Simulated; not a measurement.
# A GaAs/AlAs heterostructure: alignment and tunnelling, part 4 of 4

Aim: the band alignment of GaAs/AlAs and what a thin layer of the second crystal passes. The lead is GaAs zinc blende(111) and the layer set into it AlAs zinc blende(111), on a common net of side 4.066 Å (+0.0 % and +0.4 % against typed lattice constants near PBE's). Layer spacings come from each crystal relaxed along the normal on that net, and the joins take bond lengths estimated from both crystals. The first steps treat the bulk crystals alone. A measured valence offset exists (0.57 eV, GaAs higher) and is compared at the end.

PBE DFT, plane waves, PAW files (the session's first sound run).

So far. Step 9 (Transmission through the layer, stack GaAs 12 / AlAs 8 …): At the listed wavevectors the lead's channels close after -0.21 eV and open again at -0.01 eV (grid energies). At +0.19 eV, 0.2 eV over the upper of these grid energies, the mean transmission is 0.28, and at -0.41 eV it is 0.43. In the worse lead the potential repeats within 1.4 meV, which the program lets pass. Step 11 (Aligning the bands): The valence offset is -0.44 eV.

**13. Relaxation**

This step: PBE DFT, plane waves, PAW files.

The stack is relaxed at a fixed cell, since the spacings at the joins were only estimated. The total length stays as laid. The atoms in the middle of the lead are held.

input.yaml reads:

```yaml
crystal:
  lattice:
    - [4.066, 0.0, 0.0]
    - [-2.033, 3.5212592918, 0.0]
    - [2.033, -1.1737530973, 33.0662723262]
  atoms:
    - { symbol: As, position: [0.0, 0.0, 0.0] }
    - { symbol: Ga, position: [0.3250270355, 0.6749729645, 0.0249188936] }
    - { symbol: As, position: [0.2999538772, 0.7000461228, 0.1001383684] }
    - { symbol: Ga, position: [0.6249809127, 0.3750190873, 0.125057262] }
    - { symbol: As, position: [0.5999077544, 0.4000922456, 0.2002767368] }
    - { symbol: Ga, position: [-0.0750652101, 0.0750652101, 0.2251956304] }
    - { symbol: As, position: [-0.1001383684, 0.1001383684, 0.3004151051] }
    - { symbol: Ga, position: [0.2248886671, 0.7751113329, 0.3253339988] }
    - { symbol: As, position: [0.1998155088, 0.8001844912, 0.4005534735] }
    - { symbol: Ga, position: [0.5248425443, 0.4751574557, 0.4254723672] }
    - { symbol: As, position: [0.499769386, 0.500230614, 0.5006918419] }
    - { symbol: Ga, position: [-0.1752035785, 0.1752035785, 0.5256107356] }
    - { symbol: As, position: [-0.2002945147, 0.2002945147, 0.6008835441] }
    - { symbol: Al, position: [0.1247825759, 0.8752174241, 0.6256522722] }
    - { symbol: As, position: [0.0997746695, 0.9002253305, 0.7006759915] }
    - { symbol: Al, position: [0.4248517601, 0.5751482399, 0.7254447196] }
    - { symbol: As, position: [0.3998438537, 0.6001561463, 0.8004684389] }
    - { symbol: Al, position: [-0.2750790557, 0.2750790557, 0.825237167] }
    - { symbol: As, position: [-0.3000869621, 0.3000869621, 0.9002608863] }
    - { symbol: Al, position: [0.0249901285, 0.9750098715, 0.9250296145] }
kpoints:
  mp_grid: { grid: [8, 8, 1] }
scf:
  occupations: { method: fixed }
  max_iter: 120
hamiltonian:
  xc: pbe
output:
  eigenvalues: false
  forces: true
relax:
  f_tol: 0.03
  max_steps: 40
  constraints: [{ sites: [2, 3, 4, 5, 6, 7, 8, 9] }]
```

On the command line:

```sh
$ dft run input.yaml --threads 4 --pin off --max-ram 16384MiB --backend cpu --events-out ev --progress --plain --runs-dir out
```

Numbers of over 12 decimals in the logs are rounded to 6 here.

Log:

```text
[...]
settings of this run that can trade accuracy for cost: output.eigenvalues: false. Do not mix this run's numbers with those of runs without the same settings; the input reference describes each key
[...]
Crystal: 20 atoms, lattice volume = 473.424 Å³
Basis set: ecut = 420 eV, 9219 PW (Γ), exchange–correlation on 60×60×450 points (8 copies of the dense FFT grid, shifted against one another)
Bands: 144, of which v1, the nominal top of the filled ones, is band 120 counted from 1 (119 counted from 0)
Symmetry: 2 space group operations
k-points: 21 of 64 (time reversal used)
[...]
SCF iter   1: F=—  HF=-73417.608358 eV  |F-HF|=—  |Δ(HF+E_count)|=         —  Δρ=1.82e-3  dr2=4.60e-2  ethr=1.77e-3  ⟨swp⟩=5.0  Hψ=9039  notcnv=0  defer=417
[...]
SCF iter   6: F=-73417.593724 eV  HF=-73417.593714 eV  |F-HF|=1.03e-5  |Δ(HF+E_count)|=   2.67e-5  Δρ=3.69e-5  dr2=1.12e-5  ethr=9.37e-9  ⟨swp⟩=2.0  Hψ=9784  notcnv=0
SCF 1 converged in 6 iterations: F = -73417.593724 eV  dr2 = 1.12e-5
[...]
relax step   1: F+E_penalty+E_count = -73417.59372390 eV  Δ(F+E_penalty+E_count) = +0.000e0 eV  max|allowed force component| = 5.513e-2 eV/Å  Δτ_max = 0.0000 Å  (6 SCF iters, dr2 threshold 2.25e-5 eV, accepted)
[...]
SCF iter   6: F=-73417.594071 eV  HF=-73417.594071 eV  |F-HF|=4.00e-8  |Δ(HF+E_count)|=   1.01e-7  Δρ=3.36e-6  dr2=9.18e-8  ethr=4.17e-11  ⟨swp⟩=3.0  Hψ=10430  notcnv=0
SCF 2 converged in 6 iterations: F = -73417.594071 eV  dr2 = 9.18e-8
relax step   2: F+E_penalty+E_count = -73417.59407062 eV  Δ(F+E_penalty+E_count) = -3.467e-4 eV  max|allowed force component| = 1.300e-2 eV/Å  Δτ_max = 0.0071 Å  (6 SCF iters, accepted)
SCF converged after 6 iterations
Free energy (F): -73417.594071 eV
[...]
Internal energy: -73417.594071 eV  (E = F + TS)
E sigma→0 (E₀):  -73417.594071 eV
Fermi energy:    7.009612 eV
[...]
--- Forces (eV/Å), atoms counted from 1 ---
  atom   1  As     0.00000058    -0.00000034     0.01300206
  atom   2  Ga    -0.00000017     0.00000010    -0.01051589
  atom   3  As     0.00001984    -0.00001146    -0.00989891
  atom   4  Ga    -0.00001812     0.00001046     0.00772836
  atom   5  As    -0.00001511     0.00000873    -0.01437450
  atom   6  Ga     0.00000555    -0.00000321     0.01225849
  atom   7  As     0.00005221    -0.00003014    -0.01210682
  atom   8  Ga    -0.00003473     0.00002005     0.01229836
  atom   9  As     0.00001399    -0.00000808    -0.01180077
  atom  10  Ga    -0.00001555     0.00000898     0.01437855
  atom  11  As     0.00000199    -0.00000115     0.00708506
  atom  12  Ga    -0.00000410     0.00000237    -0.01110060
  atom  13  As     0.00000404    -0.00000233    -0.01146343
  atom  14  Al    -0.00000385     0.00000222     0.00920633
  atom  15  As     0.00000182    -0.00000105     0.00290708
  atom  16  Al    -0.00000550     0.00000318     0.00012164
  atom  17  As     0.00000455    -0.00000263    -0.00199216
  atom  18  Al    -0.00000360     0.00000208    -0.00039943
  atom  19  As    -0.00000413     0.00000239    -0.00372383
  atom  20  Al     0.00000025    -0.00000014     0.00845049
  max |Σ_I F_I| component: 6.01e-5 eV/Å
--- Relaxed structure (2 steps of the walk, 2 accepted, 0 SCFs on fresh bases) ---
  F+E_penalty+E_count = -73417.59407062 eV   max|allowed force component| = 1.300e-2 eV/Å
  atoms:
    - { symbol: As, position: [7.182193822969969e-5, -7.18219382296997e-5, -0.000212682] }
    - { symbol: Ga, position: [0.324998, 0.675002, 0.025008] }
    - { symbol: As, position: [0.299954, 0.700046, 0.100138] }
    - { symbol: Ga, position: [0.624981, 0.375019, 0.125057] }
    - { symbol: As, position: [0.5999077544, 0.4000922456, 0.200277] }
    - { symbol: Ga, position: [-0.075065, 0.075065, 0.2251956304] }
    - { symbol: As, position: [-0.100138, 0.100138, 0.3004151051] }
    - { symbol: Ga, position: [0.224889, 0.775111, 0.3253339988] }
    - { symbol: As, position: [0.199816, 0.800184, 0.400553] }
    - { symbol: Ga, position: [0.524843, 0.475157, 0.425472] }
    - { symbol: As, position: [0.499778, 0.500222, 0.500667] }
    - { symbol: Ga, position: [-0.175254, 0.175254, 0.525762] }
    - { symbol: As, position: [-0.200359, 0.200359, 0.601080] }
    - { symbol: Al, position: [0.124816, 0.875184, 0.625554] }
    - { symbol: As, position: [0.099787, 0.900213, 0.700630] }
    - { symbol: Al, position: [0.424866, 0.575134, 0.725392] }
    - { symbol: As, position: [0.399860, 0.600140, 0.800411] }
    - { symbol: Al, position: [-0.275053, 0.275053, 0.825149] }
    - { symbol: As, position: [-0.300062, 0.300062, 0.900175] }
    - { symbol: Al, position: [0.025059, 0.974941, 0.924815] }
[...]
```

Elapsed: 52 s, on 4 threads of Arm Neoverse V2, shared host; peak memory 2.1 GiB; 3.4 min of CPU time.

The steps of the relaxation:

| step | energy less that of the first step (eV) | largest force component (eV/Å) |
| --- | --- | --- |
| 1 | 0.0000 | 0.0551 |
| 2 | -0.0003 | 0.0130 |

Numbers from this step:

```yaml
free_energy: -73417.5941 eV
fermi_energy: 7.010 eV
```

The largest force component on a free atom ends at 0.013 eV/Å.

**14. T(E) with relaxed joins, stack GaAs 12 / AlAs 8, barrier thickness 13.2 Å**

This step: PBE DFT, plane waves, PAW files; ballistic transmission by layer matching, the first crystal as both leads.

T(E) again on the relaxed positions.

input.yaml reads:

```yaml
crystal:
  lattice:
    - [4.066, 0.0, 0.0]
    - [-2.033, 3.5212592918, 0.0]
    - [2.033, -1.1737530973, 33.0662723262]
  atoms:
    - { symbol: As, position: [7.18219e-05, -7.18219e-05, -0.000212682] }
    - { symbol: Ga, position: [0.3249976862, 0.6750023138, 0.0250081335] }
    - { symbol: As, position: [0.2999538772, 0.7000461228, 0.1001383684] }
    - { symbol: Ga, position: [0.6249809127, 0.3750190873, 0.125057262] }
    - { symbol: As, position: [0.5999077544, 0.4000922456, 0.2002767368] }
    - { symbol: Ga, position: [-0.0750652101, 0.0750652101, 0.2251956304] }
    - { symbol: As, position: [-0.1001383684, 0.1001383684, 0.3004151051] }
    - { symbol: Ga, position: [0.2248886671, 0.7751113329, 0.3253339988] }
    - { symbol: As, position: [0.1998155088, 0.8001844912, 0.4005534735] }
    - { symbol: Ga, position: [0.5248425443, 0.4751574557, 0.4254723672] }
    - { symbol: As, position: [0.4997776009, 0.5002223991, 0.5006670572] }
    - { symbol: Ga, position: [-0.1752539519, 0.1752539519, 0.5257615833] }
    - { symbol: As, position: [-0.2003585864, 0.2003585864, 0.6010804547] }
    - { symbol: Al, position: [0.124816004, 0.875183996, 0.6255542711] }
    - { symbol: As, position: [0.0997871954, 0.9002128046, 0.7006299011] }
    - { symbol: Al, position: [0.4248663583, 0.5751336417, 0.725392428] }
    - { symbol: As, position: [0.3998603136, 0.6001396864, 0.8004111395] }
    - { symbol: Al, position: [-0.2750526411, 0.2750526411, 0.82514898] }
    - { symbol: As, position: [-0.300061584, 0.300061584, 0.9001753371] }
    - { symbol: Al, position: [0.0250589, 0.9749411, 0.9248148294] }
kpoints:
  mp_grid: { grid: [8, 8, 1] }
scf:
  occupations: { method: fermi_dirac, width: 0.02585 }
  max_iter: 120
hamiltonian:
  xc: pbe
output:
  eigenvalues: true
  transmission:
    leads: [[5, 7]]
    kpoints: [[0.0, 0.0]]
    e_range: [-1.57, 2.03]
    de: 0.04
  write_potential: true
  write_density: true
  volumetric_format: npy
checkpoint:
  write: relaxed.run
  compress: false
  write_wavefunctions: false
```

Log:

```text
Warning: the atoms were moved onto the symmetric positions of the space group found under crystal.symmetry.tolerance 1.0e-5 (fractional; no operation is sought that the atoms, as they stand in a round, miss by more than twice it, and no atom is moved by as much as it), and the run uses the moved positions. Before a round's move an operation carried an atom to 2.99e-5 Å from where it should land, the largest such dist [...]
[...]
Crystal: 20 atoms, lattice volume = 473.424 Å³
Basis set: ecut = 420 eV, 9219 PW (Γ)
Bands: 144, of which v1, the nominal top of the filled ones, is band 120 counted from 1 (119 counted from 0)
Symmetry: 2 space group operations
k-points: 21 of 64 (time reversal used)
[...]
SCF iter   1: F=—  HF=-73417.608953 eV  |F-HF|=—  |Δ(HF+E_count)|=         —  Δρ=1.83e-3  dr2=4.56e-2  ethr=1.77e-3  ⟨swp⟩=6.0  Hψ=11070  notcnv=0  defer=46
[...]
SCF iter   9: F=-73417.594192 eV  HF=-73417.594192 eV  |F-HF|=4.64e-8  |Δ(HF+E_count)|=   5.68e-7  Δρ=3.00e-6  dr2=9.63e-8  ethr=4.17e-11  ⟨swp⟩=8.2  Hψ=12792  notcnv=0
SCF 1 converged in 9 iterations: F = -73417.594192 eV  dr2 = 9.63e-8
[...]
transmission: 5 of 42 steps passed
transmission: 13 of 42 steps passed
[...]
transmission: 42 of 42 steps passed
SCF converged after 9 iterations
Free energy (F): -73417.594192 eV
[...]
Internal energy: -73417.594191 eV  (E = F + TS)
E sigma→0 (E₀):  -73417.594191 eV
Entropy (-TS):   -0.000001 eV (-0.000 meV/atom)
Fermi energy:    7.287030 eV
[...]
--- Band table (eV; the first three rows and the last of 21) ---
  k-point 0: bands = [... 116 lower, 6.8504, 6.9281, 7.0096, 7.0096, 7.5458, 7.9578, 8.0684, 8.1863, ... 20 higher]
  k-point 1: bands = [... 116 lower, 6.5068, 6.6688, 6.7657, 6.8365, 8.6299, 8.9476, 9.0000, 9.0988, ... 20 higher]
  k-point 2: bands = [... 116 lower, 6.1340, 6.2881, 6.2949, 6.4318, 8.5763, 9.0313, 9.1288, 9.1715, ... 20 higher]
  k-point 20: bands = [... 116 lower, 5.7159, 5.7760, 5.9594, 5.9595, 8.1431, 8.3005, 8.6399, 8.7172, ... 20 higher]
--- Transmission ---
  basis      : 121 plane waves across, 42 finite elements along
  points     : 1, as listed
[...]
channels       : 1.000000e0 a spin
[...]
junction   : crystal 0 to crystal 0, 9.10 to 38.86 Å
    transmission   : 1.606258e-1 a spin
[...]
```

It took 52 s on 4 threads; peak memory 2.1 GiB.

This step gave:

```yaml
free_energy: -73417.5942 eV
fermi_energy: 7.287 eV
potential_step_in_the_lower_lead: 2.4 meV
```

One spin. Transmission, mean over the listed wavevectors against energy, zero at the Fermi level:

| energy (eV) | transmission, mean over the listed wavevectors |
| --- | --- |
| -1.4900 | 0.862 |
| -1.2500 | 1.39 |
| -1.1300 | 2.66 |
| -1.0100 | 1.89 |
| -0.8500 | 2.49 |
| -0.7700 | 1.60 |
| -0.4900 | 0.454 |
| -0.2500 | 0.372 |
| -0.0100 | 0.161 |
| 0.2300 | 0.273 |
| 0.5100 | 0.294 |
| 0.6300 | 0.318 |
| 0.7500 | 0.294 |
| 0.9900 | 0.185 |
| 1.2300 | 0 |
| 1.5100 | 0 |
| 1.7500 | 0 |
| 1.9900 | 0 |

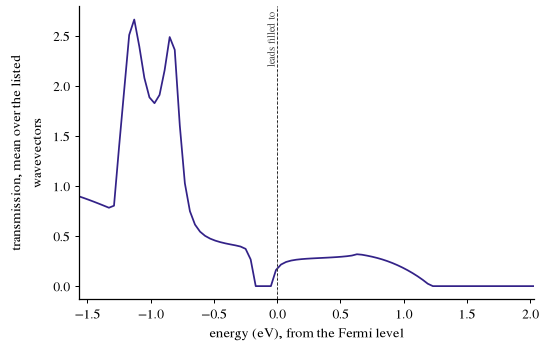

Transmission, mean over the listed wavevectors, plotted against energy.

At the listed wavevectors the lead's channels close after -0.21 eV and open again at -0.01 eV (grid energies). At +0.19 eV, 0.2 eV over the upper of these grid energies, the mean transmission is 0.27, and at -0.41 eV it is 0.43. In the worse lead the potential repeats within 2.4 meV, which the program lets pass.

**15. Band offsets on the relaxed joins**

This step: Band offsets by the line-up of averaged potentials, PBE DFT, plane waves, PAW files.

The spacings at the joins set the interface dipole, so the alignment is repeated on the relaxed stack.

align.yaml reads:

```yaml
offset:
  left: { bulk: { run: GaAs.run }, window: [5.795, 12.418], period: 3.3112 }
  right: { bulk: { run: AlAs.run }, window: [23.443, 27.842], period: 3.2998 }
  interface: { run: relaxed.run, axis: 3 }
```

On the command line:

```sh
$ dft align-bands align.yaml -- --threads 4 --pin off
```

Log:

```text
valence offset -0.438 eV, conduction offset +0.898 eV (right less left)
[...]
line-up +0.1138 eV
```

Run time: 0.07 s. Hardware: 4 threads.

Numbers from this step:

| Item | Value |
| --- | --- |
| valence-band offset | -0.4377 eV |
| conduction-band offset | 0.8979 eV |
| line-up of the mean potentials | 0.1138 eV |
| climb of the potential across the left window | 4.42e-5 eV |
| climb of the potential across the right window | -0.008992 eV |

The valence offset is -0.44 eV. Inside the windows the averaged potential varies by 0.009 eV at most, within the program's limit of 0.03 eV. By hand: the valence edge lies +1.602 eV from the mean potential in the first crystal and +1.051 eV in the second, and the means differ by +0.114 eV across the join, so the offset is (+1.051) − (+1.602) + (+0.114) = -0.438 eV.

**16. A check of the settings**

This step: PBE DFT, plane waves, PAW files; ballistic transmission by layer matching, the first crystal as both leads; changed: output.transmission.de = 1.0, output.transmission.e_range = [-2, 2].

System of this step: GaAs (12) / AlAs (2). The cell holds 14 atoms: 7 As, 6 Ga and 1 Al. Cell: a = 4.066 Å, b = 4.066 Å, c = 23.286 Å, α = 95.0°, β = 85.0°, γ = 120.0°. Regions: 0: GaAs, 12 atoms (6 As and 6 Ga); 1: AlAs, 2 atoms (1 As and 1 Al). The structure's axis is c.

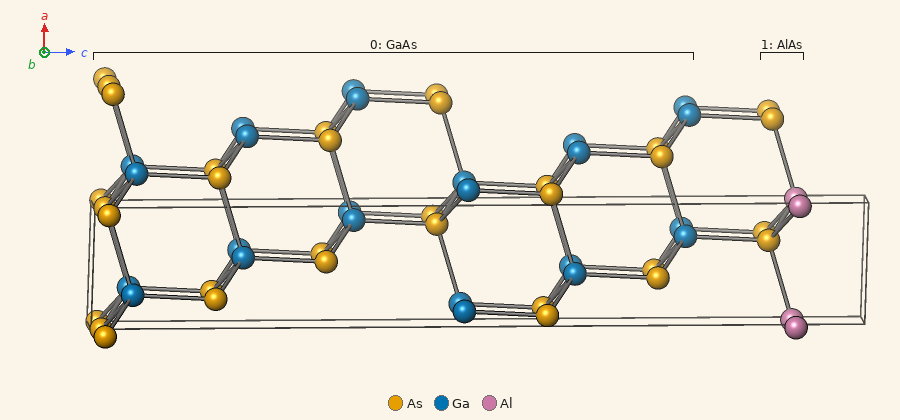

The cell of this step (arsenic orange, gallium blue, aluminium pink). Bonds to atoms that aren't drawn are left out. 2×2×1 cells are drawn. Some periodic images of atoms are drawn too.

This run repeats an earlier one, its twin (the barrier run, GaAs 12 / AlAs 2), with two settings changed (output.transmission.e_range, output.transmission.de; files written aside). The setting was drawn as a possible misstep, on purpose. Where the input is shown as a difference, that is against the step before, not the twin.

input.yaml reads:

```yaml
crystal:
  lattice:
    - [4.066, 0.0, 0.0]
    - [-2.033, 3.5212592918, 0.0]
    - [2.033, -1.1737530973, 23.1669795981]
  atoms:
    - { symbol: As, position: [0.0, 0.0, 0.0] }
    - { symbol: Ga, position: [0.3214777392, 0.6785222608, 0.0355667825] }
    - { symbol: As, position: [0.2856907746, 0.7143092254, 0.1429276762] }
    - { symbol: Ga, position: [0.6071685138, 0.3928314862, 0.1784944587] }
    - { symbol: As, position: [0.5713815492, 0.4286184508, 0.2858553525] }
    - { symbol: Ga, position: [-0.1071407116, 0.1071407116, 0.3214221349] }
    - { symbol: As, position: [-0.1429276762, 0.1429276762, 0.4287830287] }
    - { symbol: Ga, position: [0.178550063, 0.821449937, 0.4643498111] }
    - { symbol: As, position: [0.1427630984, 0.8572369016, 0.5717107049] }
    - { symbol: Ga, position: [0.4642408375, 0.5357591625, 0.6072774874] }
    - { symbol: As, position: [0.4284538729, 0.5715461271, 0.7146383812] }
    - { symbol: Ga, position: [-0.2500683879, 0.2500683879, 0.7502051636] }
    - { symbol: As, position: [-0.2858807269, 0.2858807269, 0.8576421808] }
    - { symbol: Al, position: [0.0356684561, 0.9643315439, 0.8929946317] }
kpoints:
  mp_grid: { grid: [8, 8, 1] }
scf:
  occupations: { method: fermi_dirac, width: 0.02585 }
  max_iter: 120
hamiltonian:
  xc: pbe
output:
  eigenvalues: true
  transmission: { leads: [[5, 7]], kpoints: [[0.0, 0.0]], e_range: [-2, 2], de: 1.0 }
  write_potential: true
  write_density: true
  volumetric_format: npy
```

On the command line:

```sh
$ dft run input.yaml --threads 4 --pin off --max-ram 16384MiB --backend cpu --events-out ev --progress --plain --runs-dir out
```

Log:

```text
[...]
Crystal: 14 atoms, lattice volume = 331.692 Å³
Basis set: ecut = 420 eV, 6479 PW (Γ)
Bands: 112, of which v1, the nominal top of the filled ones, is band 93 counted from 1 (92 counted from 0)
Symmetry: 2 space group operations
k-points: 21 of 64 (time reversal used)
[...]
SCF iter   1: F=—  HF=-57233.756762 eV  |F-HF|=—  |Δ(HF+E_count)|=         —  Δρ=1.83e-3  dr2=2.31e-2  ethr=1.77e-3  ⟨swp⟩=6.0  Hψ=8483  notcnv=0  defer=11
[...]
SCF iter   9: F=-57233.746411 eV  HF=-57233.746412 eV  |F-HF|=3.49e-8  |Δ(HF+E_count)|=   9.17e-8  Δρ=1.58e-6  dr2=4.60e-8  ethr=5.38e-11  ⟨swp⟩=8.0  Hψ=8072  notcnv=0
SCF 1 converged in 9 iterations: F = -57233.746411 eV  dr2 = 4.60e-8
[...]
transmission: 5 of 30 steps passed
transmission: 13 of 30 steps passed
[...]
transmission: 30 of 30 steps passed
SCF converged after 9 iterations
Free energy (F): -57233.746411 eV
[...]
Internal energy: -57233.746360 eV  (E = F + TS)
E sigma→0 (E₀):  -57233.746386 eV
Entropy (-TS):   -0.000051 eV (-0.004 meV/atom)
Fermi energy:    7.494240 eV
[...]
--- Band table (eV; the first three rows and the last of 21) ---
  k-point 0: bands = [... 89 lower, 7.0886, 7.3252, 7.3252, 7.3290, 7.6334, 8.2599, 8.3451, 8.5475, ... 15 higher]
  k-point 1: bands = [... 89 lower, 6.6608, 7.0077, 7.1188, 7.1370, 8.8662, 9.2961, 9.3091, 9.4168, ... 15 higher]
  k-point 2: bands = [... 89 lower, 6.3481, 6.4920, 6.5880, 6.7559, 9.0574, 9.2560, 9.4671, 9.5246, ... 15 higher]
  k-point 20: bands = [... 89 lower, 5.8307, 5.8930, 6.1616, 6.1994, 8.7281, 8.8047, 8.8471, 9.0879, ... 15 higher]
--- Transmission ---
  basis      : 121 plane waves across, 30 finite elements along
  points     : 1, as listed
[...]
channels       : 0.000000e0 a spin
[...]
slowest decay  : 0.0083 /Å at (0.0000, 0.0000)
  junction   : crystal 0 to crystal 0, 12.41 to 32.27 Å
    transmission   : 0.000000e0 a spin
[...]
```

Run time: 22 s. Hardware: 4 threads; peak memory 1.3 GiB.

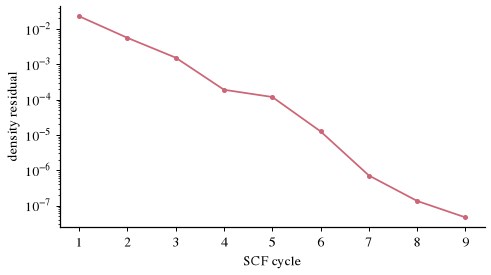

Residual by cycle in this run.

The run finished. A setting was moved off its sound value on purpose, so it serves as a test and not as the result.

The fault put into the input: an energy step too wide for a conductance (output.transmission.de = 1.0 and output.transmission.e_range = [-2, 2]).

**17. What came out**

```
valence-band offset (barrier less lead)    : -0.443 eV
conduction-band offset (barrier less lead) : 0.892 eV
valence-band offset, relaxed joins         : -0.438 eV
conduction-band offset, relaxed joins      : 0.898 eV
```

In words: On joins as laid the valence offset is -0.44 eV and the conduction offset +0.89 eV. The second crystal's gap straddles the lead's (type I), so it is a barrier for electrons and for holes. The offsets join the lowest edges, whatever their valley, so carriers of one wavevector can meet a higher barrier. On relaxed joins the offsets are -0.44 and +0.90 eV, of the same type. Experiment puts the valence edge of GaAs 0.57 ± 0.01 eV above that of AlAs (ballistic carrier spectroscopy, as the slope over an AlGaAs series; Bandgap and Band Offsets Determination of Semiconductor Heterostructures using Three-terminal Ballistic Carrier Spectroscopy, 2009). This run gives +0.44 eV, 0.13 eV under it. Strain and layer thickness needn't match the sample's. A semilocal functional narrows gaps, and that error enters the offsets. The transmission is the mean over the listed wavevectors alone, without spin-orbit coupling.

[Logs are printed without paths, hosts, clocks, repeated set-up lines and the standing remarks that a program may print on its own settings, such as how far it seeks lower states.]

[Hosts, paths, dates, database ids (printed as entryN), source tags and the programs' standing remarks are cut or masked in the printed files.]
